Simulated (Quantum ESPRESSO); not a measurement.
# PbSe: band edges, effective masses and transport, part 4 of 6

Wanted: the gap, valleys, effective masses and constant-relaxation-time transport of PbSe.

Quantum ESPRESSO 7.5; DFT PBEsol, scalar-relativistic, plane waves, GBRV ultrasoft pseudopotentials.

So far, gap on the ground-state mesh (eV): step 2 (a first look on a coarse mesh) 0.213; step 3 (relaxing the structure) 0.166. The relaxed cell has a = 6.097 Å (conventional setting).

### 5. Bands over the whole zone

A mesh of 18×18×18 points at fixed density shows where the extrema lie and feeds the interpolation.

The input, nscf.in:

```
&control
  verbosity = 'high'
   calculation = 'nscf'
   prefix = 'x'
   outdir = './tmp'
   pseudo_dir = './pseudo'
/
&system
  nbnd = 18
   ibrav = 0
   nat = 2
   ntyp = 2
   ecutwfc = 40.0
   ecutrho = 240.0
   occupations = 'smearing'
   smearing = 'gaussian'
   degauss = 0.002
/
&electrons
  diago_full_acc = .true.
  diago_thr_init = 1.0d-9
   conv_thr = 1.0d-12
   mixing_beta = 0.7
   electron_maxstep = 100
/
ATOMIC_SPECIES
 Se     78.9710  Se.upf
 Pb    207.2000  Pb.upf
CELL_PARAMETERS angstrom
     0.000000000    3.048601231    3.048601231
     3.048601231    0.000000000    3.048601231
     3.048601231    3.048601231    0.000000000
ATOMIC_POSITIONS crystal
 Se     0.000000000   0.000000000   0.000000000
 Pb     0.500000000   0.500000000   0.500000000
K_POINTS automatic
 18 18 18 0 0 0
```

On the command line:

```
$ OMP_NUM_THREADS=1 mpirun -n 4 pw.x -nk 4 -in nscf.in > nscf.out
```

The program printed:

```text
[banner, memory and clock lines left out]
Program PWSCF v.7.5

     Atomic positions and unit cell read from directory:
     ./tmp/x.save/

     Message from routine setup:
     using ibrav=0 with symmetry is DISCOURAGED, use correct ibrav instead

     G-vector sticks info

     bravais-lattice index     =            0
     lattice parameter (alat)  =       8.1473  a.u.
     unit-cell volume          =     382.4093 (a.u.)^3
     number of atoms/cell      =            2
     number of atomic types    =            2
     number of electrons       =        20.00
     number of Kohn-Sham states=           18
     kinetic-energy cutoff     =      40.0000  Ry
     charge density cutoff     =     240.0000  Ry
     Exchange-correlation= SLA  PW   PSX  PSC
                           (   1   4  10   8   0   0   0)

     celldm(1)=   8.147315  celldm(2)=   0.000000  celldm(3)=   0.000000
     celldm(4)=   0.000000  celldm(5)=   0.000000  celldm(6)=   0.000000

     crystal axes: (cart. coord. in units of alat)
               a(1) = (   0.000000   0.707107   0.707107 )
               a(2) = (   0.707107   0.000000   0.707107 )
               a(3) = (   0.707107   0.707107   0.000000 )

     reciprocal axes: (cart. coord. in units 2 pi/alat)
               b(1) = ( -0.707107  0.707107  0.707107 )
               b(2) = (  0.707107 -0.707107  0.707107 )
               b(3) = (  0.707107  0.707107 -0.707107 )

     PseudoPot. # 1 for Se read from file:
     ./pseudo/Se.upf
     Pseudo is Ultrasoft + core correction, Zval =  6.0
     Using radial grid of  877 points,  6 beta functions with:
                l(1) =   0
                l(2) =   0
                l(3) =   1
                l(4) =   1
                l(5) =   2
                l(6) =   2
     Q(r) pseudized with  8 coefficients,  rinner =    1.300   1.300   1.300
                                                       1.300   1.300

     PseudoPot. # 2 for Pb read from file:
     ./pseudo/Pb.upf
     Pseudo is Ultrasoft + core correction, Zval = 14.0
     Using radial grid of  899 points,  6 beta functions with:
                l(1) =   0
                l(2) =   0
                l(3) =   1
                l(4) =   1
                l(5) =   2
                l(6) =   2
     Q(r) pseudized with  6 coefficients,  rinner =    1.000   1.000   1.000
                                                       1.000   1.000

     atomic species   valence    mass     pseudopotential
     Se                6.00    78.97100     Se( 1.00)
     Pb               14.00   207.20000     Pb( 1.00)

     48 Sym. Ops., with inversion, found

   Cartesian axes

     site n.     atom                  positions (alat units)
         1        Se     tau(   1) = (   0.0000000   0.0000000   0.0000000  )
         2        Pb     tau(   2) = (   0.7071068   0.7071068   0.7071068  )

   Crystallographic axes

     site n.     atom                  positions (cryst. coord.)
         1        Se     tau(   1) = (  0.0000000  0.0000000  0.0000000  )
         2        Pb     tau(   2) = (  0.5000000  0.5000000  0.5000000  )

     number of k points=   195  Gaussian smearing, width (Ry)=  0.0020
                       cart. coord. in units 2pi/alat
        k(    1) = (   0.0000000   0.0000000   0.0000000), wk =   0.0003429
        k(    2) = (   0.0392837   0.0392837  -0.0392837), wk =   0.0027435
        k(    3) = (   0.0785674   0.0785674  -0.0785674), wk =   0.0027435
        k(    4) = (   0.1178511   0.1178511  -0.1178511), wk =   0.0027435
        k(    5) = (   0.1571348   0.1571348  -0.1571348), wk =   0.0027435
        k(    6) = (   0.1964186   0.1964186  -0.1964186), wk =   0.0027435
        [...]

                       cryst. coord.
        k(    1) = (   0.0000000   0.0000000   0.0000000), wk =   0.0003429
        k(    2) = (  -0.0000000  -0.0000000   0.0555556), wk =   0.0027435
        k(    3) = (  -0.0000000  -0.0000000   0.1111111), wk =   0.0027435
        k(    4) = (   0.0000000   0.0000000   0.1666667), wk =   0.0027435
        k(    5) = (  -0.0000000  -0.0000000   0.2222222), wk =   0.0027435
        k(    6) = (  -0.0000000  -0.0000000   0.2777778), wk =   0.0027435
        [...]

     Dense  grid:    23973 G-vectors     FFT dimensions: (  45,  45,  45)

     Smooth grid:    13107 G-vectors     FFT dimensions: (  36,  36,  36)

     Dynamical RAM for                 wfc:       0.45 MB

     Dynamical RAM for     wfc (w. buffer):       0.45 MB

     Dynamical RAM for           str. fact:       0.73 MB

     Dynamical RAM for           local pot:       0.00 MB

     Dynamical RAM for          nlocal pot:       0.90 MB

     Dynamical RAM for                qrad:       2.49 MB

     Dynamical RAM for          rho,v,vnew:       3.18 MB

     Dynamical RAM for           G-vectors:       1.47 MB

     Dynamical RAM for          h,s,v(r/c):       0.06 MB

     Dynamical RAM for          <psi|beta>:       0.01 MB

     Dynamical RAM for                 psi:       0.90 MB

     Dynamical RAM for                hpsi:       0.90 MB

     Dynamical RAM for                spsi:       0.90 MB

     Dynamical RAM for      wfcinit/wfcrot:       0.91 MB

     Dynamical RAM for           addusdens:      17.37 MB

     Check: negative core charge=   -0.000003

     The potential is recalculated from file :
     ./tmp/x.save/charge-density

     negative rho (up, down):  1.489E-02 0.000E+00
     Starting wfcs are   13 randomized atomic wfcs +    5 random wfcs

     Band Structure Calculation
     Davidson diagonalization with overlap

     Computing kpt #:     1  of    49 on this pool

     Computing kpt #:     2  of    49 on this pool

     Computing kpt #:     3  of    49 on this pool

     Computing kpt #:     4  of    49 on this pool

     Computing kpt #:     5  of    49 on this pool

     Computing kpt #:     6  of    49 on this pool

     Computing kpt #:     7  of    49 on this pool

     Computing kpt #:     8  of    49 on this pool

     Computing kpt #:     9  of    49 on this pool

     Computing kpt #:    10  of    49 on this pool

     Computing kpt #:    11  of    49 on this pool

     Computing kpt #:    12  of    49 on this pool

     Computing kpt #:    13  of    49 on this pool

     Computing kpt #:    14  of    49 on this pool

     Computing kpt #:    15  of    49 on this pool

     Computing kpt #:    16  of    49 on this pool

[...]
Computing kpt #:    42  of    49 on this pool

     Computing kpt #:    43  of    49 on this pool

     Computing kpt #:    44  of    49 on this pool

     Computing kpt #:    45  of    49 on this pool

     Computing kpt #:    46  of    49 on this pool

     Computing kpt #:    47  of    49 on this pool

     Computing kpt #:    48  of    49 on this pool

     Computing kpt #:    49  of    49 on this pool

     ethr =  1.00E-09,  avg # of iterations = 73.8

     End of band structure calculation

          k = 0.0000 0.0000 0.0000 (  1639 PWs)   bands (ev):

    -8.5676  -8.5676  -8.5676  -8.5655  -8.5655  -5.4929   1.8980   6.2927
     6.2927   6.2927  12.9172  12.9172  12.9172  14.6482  14.6482  14.6482
    16.1673  16.1911

          k = 0.0393 0.0393-0.0393 (  1648 PWs)   bands (ev):

    -8.5674  -8.5672  -8.5672  -8.5656  -8.5656  -5.4686   1.8107   6.3010
     6.3010   6.3552  12.6242  12.7512  12.7512  14.5795  14.7259  14.7259
    16.2198  16.5157

          k = 0.0786 0.0786-0.0786 (  1636 PWs)   bands (ev):

    -8.5690  -8.5690  -8.5671  -8.5630  -8.5630  -5.3965   1.5686   6.3259
     6.3259   6.5237  11.9921  12.3458  12.3458  14.4566  14.9311  14.9311
    16.2620  17.2035

          k = 0.1179 0.1179-0.1179 (  1627 PWs)   bands (ev):

    -8.5724  -8.5724  -8.5666  -8.5584  -8.5584  -5.2801   1.2169   6.3673
     6.3673   6.7560  11.2902  11.8422  11.8422  14.4113  15.2375  15.2375
    16.2767  18.0144

     [... levels at further points cut ...]
          k =-0.7071 0.3143-0.0000 (  1636 PWs)   bands (ev):

    -8.6673  -8.5651  -8.5603  -8.5486  -8.5196  -3.9670   0.1422   3.7223
     4.0240   7.2778  10.2024  12.9088  13.3167  15.4765  16.2810  16.3803
    20.0332  20.9286

     the Fermi energy is     8.3058 ev
     (compare with:     8.3059 eV, computed in scf)

     XML data file, pseudopotentials, collected wavefunctions
```

Elapsed: 59 s, on 4 MPI ranks of Arm Neoverse V1, shared host; peak memory 0.08 GiB.

Numbers from this step:

* gap on the band mesh: 0.166 eV

### 6. Bands along a path

The levels are followed along a path through the zone.

A path through the symmetry points, for the eye.

bands.in, as its differences from nscf.in of step 5:

```diff
@@ -2,3 +2,3 @@
   verbosity = 'high'
-   calculation = 'nscf'
+   calculation = 'bands'
    prefix = 'x'
@@ -35,3 +35,12 @@
  Pb     0.500000000   0.500000000   0.500000000
-K_POINTS automatic
- 18 18 18 0 0 0
+K_POINTS crystal
+ 50
+   0.000000000  0.000000000  0.000000000 1
+   0.062500000  0.000000000  0.062500000 1
+   0.125000000  0.000000000  0.125000000 1
+   0.187500000  0.000000000  0.187500000 1
+   0.250000000  0.000000000  0.250000000 1
+   0.312500000  0.000000000  0.312500000 1
+   0.375000000  0.000000000  0.375000000 1
+   0.437500000  0.000000000  0.437500000 1
+      [... 42 more points cut here ...]
```

On the command line:

```
$ OMP_NUM_THREADS=1 mpirun -n 4 pw.x -nk 4 -in bands.in > bands.out
```

The program printed:

```text
[banner, memory and clock lines left out]
Program PWSCF v.7.5

     Atomic positions and unit cell read from directory:
     ./tmp/x.save/

     Message from routine setup:
     using ibrav=0 with symmetry is DISCOURAGED, use correct ibrav instead

     G-vector sticks info

     bravais-lattice index     =            0
     lattice parameter (alat)  =       8.1473  a.u.
     unit-cell volume          =     382.4093 (a.u.)^3
     number of atoms/cell      =            2
     number of atomic types    =            2
     number of electrons       =        20.00
     number of Kohn-Sham states=           18
     kinetic-energy cutoff     =      40.0000  Ry
     charge density cutoff     =     240.0000  Ry
     Exchange-correlation= SLA  PW   PSX  PSC
                           (   1   4  10   8   0   0   0)

     celldm(1)=   8.147315  celldm(2)=   0.000000  celldm(3)=   0.000000
     celldm(4)=   0.000000  celldm(5)=   0.000000  celldm(6)=   0.000000

     crystal axes: (cart. coord. in units of alat)
               a(1) = (   0.000000   0.707107   0.707107 )
               a(2) = (   0.707107   0.000000   0.707107 )
               a(3) = (   0.707107   0.707107   0.000000 )

     reciprocal axes: (cart. coord. in units 2 pi/alat)
               b(1) = ( -0.707107  0.707107  0.707107 )
               b(2) = (  0.707107 -0.707107  0.707107 )
               b(3) = (  0.707107  0.707107 -0.707107 )

     PseudoPot. # 1 for Se read from file:
     ./pseudo/Se.upf
     Pseudo is Ultrasoft + core correction, Zval =  6.0
     Using radial grid of  877 points,  6 beta functions with:
                l(1) =   0
                l(2) =   0
                l(3) =   1
                l(4) =   1
                l(5) =   2
                l(6) =   2
     Q(r) pseudized with  8 coefficients,  rinner =    1.300   1.300   1.300
                                                       1.300   1.300

     PseudoPot. # 2 for Pb read from file:
     ./pseudo/Pb.upf
     Pseudo is Ultrasoft + core correction, Zval = 14.0
     Using radial grid of  899 points,  6 beta functions with:
                l(1) =   0
                l(2) =   0
                l(3) =   1
                l(4) =   1
                l(5) =   2
                l(6) =   2
     Q(r) pseudized with  6 coefficients,  rinner =    1.000   1.000   1.000
                                                       1.000   1.000

     atomic species   valence    mass     pseudopotential
     Se                6.00    78.97100     Se( 1.00)
     Pb               14.00   207.20000     Pb( 1.00)

     48 Sym. Ops., with inversion, found

   Cartesian axes

     site n.     atom                  positions (alat units)
         1        Se     tau(   1) = (   0.0000000   0.0000000   0.0000000  )
         2        Pb     tau(   2) = (   0.7071068   0.7071068   0.7071068  )

   Crystallographic axes

     site n.     atom                  positions (cryst. coord.)
         1        Se     tau(   1) = (  0.0000000  0.0000000  0.0000000  )
         2        Pb     tau(   2) = (  0.5000000  0.5000000  0.5000000  )

     number of k points=    50  Gaussian smearing, width (Ry)=  0.0020
                       cart. coord. in units 2pi/alat
        k(    1) = (   0.0000000   0.0000000   0.0000000), wk =   0.0400000
        k(    2) = (   0.0000000   0.0883883   0.0000000), wk =   0.0400000
        k(    3) = (   0.0000000   0.1767767   0.0000000), wk =   0.0400000
        k(    4) = (  -0.0000000   0.2651650   0.0000000), wk =   0.0400000
        k(    5) = (   0.0000000   0.3535534   0.0000000), wk =   0.0400000
        k(    6) = (   0.0000000   0.4419417  -0.0000000), wk =   0.0400000
        [...]

                       cryst. coord.
        k(    1) = (   0.0000000   0.0000000   0.0000000), wk =   0.0400000
        k(    2) = (   0.0625000   0.0000000   0.0625000), wk =   0.0400000
        k(    3) = (   0.1250000   0.0000000   0.1250000), wk =   0.0400000
        k(    4) = (   0.1875000   0.0000000   0.1875000), wk =   0.0400000
        k(    5) = (   0.2500000   0.0000000   0.2500000), wk =   0.0400000
        k(    6) = (   0.3125000   0.0000000   0.3125000), wk =   0.0400000
        [...]

     Dense  grid:    23973 G-vectors     FFT dimensions: (  45,  45,  45)

     Smooth grid:    13107 G-vectors     FFT dimensions: (  36,  36,  36)

     Dynamical RAM for                 wfc:       0.45 MB

     Dynamical RAM for     wfc (w. buffer):       0.45 MB

     Dynamical RAM for           str. fact:       0.73 MB

     Dynamical RAM for           local pot:       0.00 MB

     Dynamical RAM for          nlocal pot:       0.90 MB

     Dynamical RAM for                qrad:       2.49 MB

     Dynamical RAM for          rho,v,vnew:       3.18 MB

     Dynamical RAM for           G-vectors:       1.47 MB

     Dynamical RAM for          h,s,v(r/c):       0.06 MB

     Dynamical RAM for          <psi|beta>:       0.01 MB

     Dynamical RAM for                 psi:       0.90 MB

     Dynamical RAM for                hpsi:       0.90 MB

     Dynamical RAM for                spsi:       0.90 MB

     Dynamical RAM for      wfcinit/wfcrot:       0.91 MB

     Dynamical RAM for           addusdens:      17.37 MB

     Check: negative core charge=   -0.000003

     The potential is recalculated from file :
     ./tmp/x.save/charge-density

     negative rho (up, down):  1.489E-02 0.000E+00
     Starting wfcs are   13 randomized atomic wfcs +    5 random wfcs

     Band Structure Calculation
     Davidson diagonalization with overlap

     Computing kpt #:     1  of    13 on this pool

     Computing kpt #:     2  of    13 on this pool

     Computing kpt #:     3  of    13 on this pool

     Computing kpt #:     4  of    13 on this pool

     Computing kpt #:     5  of    13 on this pool

     Computing kpt #:     6  of    13 on this pool

     Computing kpt #:     7  of    13 on this pool

     Computing kpt #:     8  of    13 on this pool

     Computing kpt #:     9  of    13 on this pool

     Computing kpt #:    10  of    13 on this pool

     Computing kpt #:    11  of    13 on this pool

     Computing kpt #:    12  of    13 on this pool

     Computing kpt #:    13  of    13 on this pool

     ethr =  1.00E-09,  avg # of iterations = 64.5

     End of band structure calculation

          k = 0.0000 0.0000 0.0000 (  1639 PWs)   bands (ev):

    -8.5676  -8.5676  -8.5676  -8.5655  -8.5655  -5.4929   1.8980   6.2927
     6.2927   6.2927  12.9172  12.9172  12.9172  14.6482  14.6482  14.6482
    16.1673  16.1911

          k = 0.0000 0.0884 0.0000 (  1643 PWs)   bands (ev):

    -8.5683  -8.5680  -8.5658  -8.5658  -8.5647  -5.4517   1.7583   6.2316
     6.2316   6.5380  12.1466  12.8433  12.8433  14.2804  14.9424  14.9424
    16.2207  16.6793

          k = 0.0000 0.1768 0.0000 (  1623 PWs)   bands (ev):

    -8.5765  -8.5704  -8.5625  -8.5609  -8.5609  -5.3287   1.4340   6.0617
     6.0617   7.0995  10.8171  12.7581  12.7581  13.6670  15.6704  15.6704
    16.2477  16.9904

          k =-0.0000 0.2652 0.0000 (  1631 PWs)   bands (ev):

    -8.5931  -8.5736  -8.5592  -8.5534  -8.5534  -5.1283   1.0795   5.8175
     5.8175   7.3404  10.0420  12.7923  12.7923  13.0948  16.2602  16.6495
    16.6495  17.2683

     [... levels at further points cut ...]
          k = 0.0000 0.7071 0.0000 (  1660 PWs)   bands (ev):

    -8.7052  -8.5872  -8.5451  -8.5196  -8.5196  -3.9951   0.7842   3.0967
     4.8970   4.8970  11.7529  13.8421  13.8421  14.2709  16.2769  19.5848
    19.8655  20.9082

     XML data file, pseudopotentials, collected wavefunctions
```

It took 12 s on 4 MPI ranks; peak memory 0.08 GiB.

The electronic bands at the labelled points (eV, zero at the Fermi or highest occupied level of the dense run; v1 is the highest filled band, c1 the lowest empty one):

```tsv
point	v3	v2	v1	c1	c2	c3	c4
Γ	-2.01	-2.01	-2.01	4.61	4.61	4.61	6.34
X	-5.21	-3.41	-3.41	3.45	5.54	5.54	5.96
U	-4.79	-2.89	-2.55	3.26	3.92	5.34	5.64
jump to K	-4.79	-2.89	-2.55	3.26	3.92	5.34	5.64
Γ	-2.01	-2.01	-2.01	4.61	4.61	4.61	6.34
L	-1.59	-1.59	-0.08	0.08	1.54	1.54	7.98
W	-4.44	-4.44	-0.89	1.74	4.81	4.81	7.60
X	-5.21	-3.41	-3.41	3.45	5.54	5.54	5.96
```

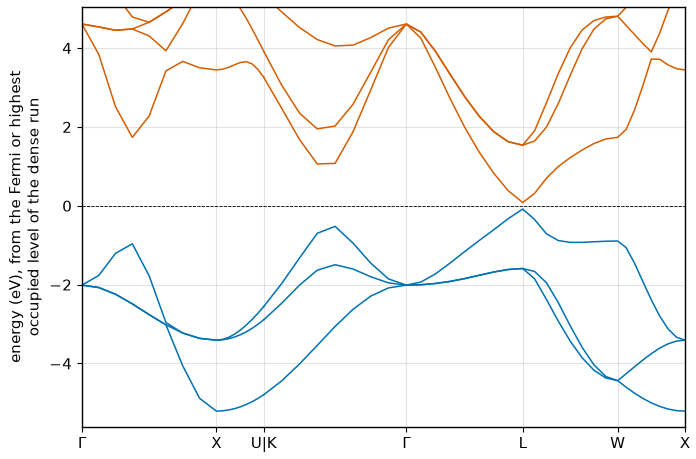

Electronic bands along the path; lines of filled and empty bands in two colours.

The path shows a direct gap of 0.17 eV (valence top at L, conduction bottom at L).

[end of part 4 of 6]

[Launcher and loader lines and one remark on files are left out of these logs.]

[Logs are printed without paths, hosts, clocks, repeated set-up lines and the standing remarks that a program may print on its own settings, such as how far it seeks lower states.]

[Hosts, paths, dates, database ids (printed as entryN), source tags and the programs' standing remarks are cut or masked in the printed files.]
